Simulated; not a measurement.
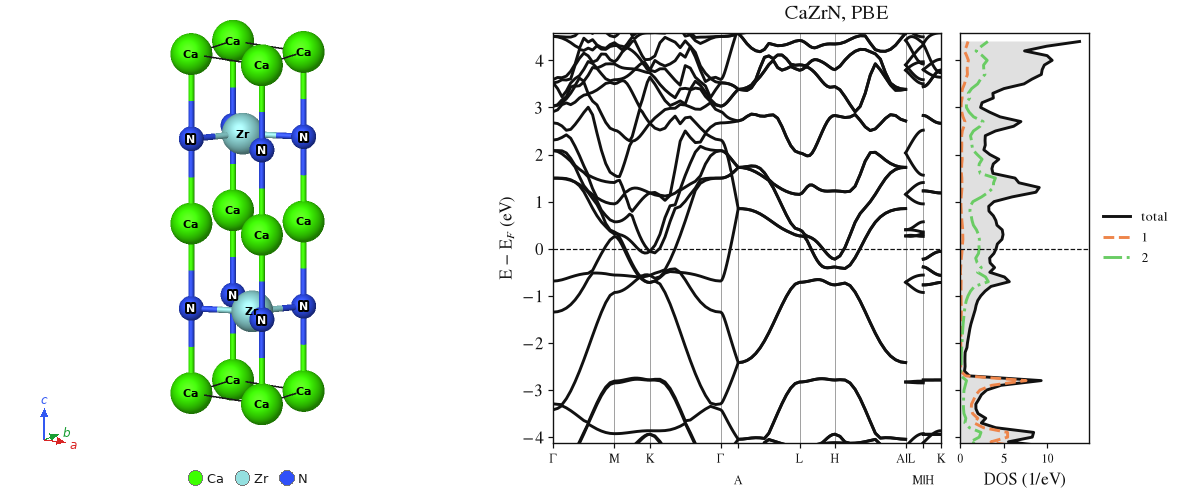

Band structure and density of states, beside the structure. Energies are counted from the Fermi level. The partial curves are projected on Löwdin-orthogonalised atomic shells; they sum to less than the total at higher energies, where shells without a projector contribute.

Calculation on CaZrN, space group P6_3/mmc (No. 194), 6 atoms in the cell.

Method: DFT PBE, scalar-relativistic, plane waves, PAW, no spin polarisation, 12×12×4 k mesh, 420 eV cutoff, Gaussian smearing of 0.1 eV.

The numbered curves are projections. Which is which? The candidates: N 2p, Zr 4d.

Answer. 1 is N 2p; 2 is Zr 4d.

Does this material conduct, going by its bands?

Answer. A metal: 4 bands cross the Fermi level along this path.

The structure is an invented one, so it need not be a known or stable phase.

Timing: the PBE single point behind this (6 atoms in its input) took 66 s on one thread of Intel Xeon 6975P-C (Granite Rapids), with a peak memory of 0.69 GiB. The host was shared, and the program was a development build.
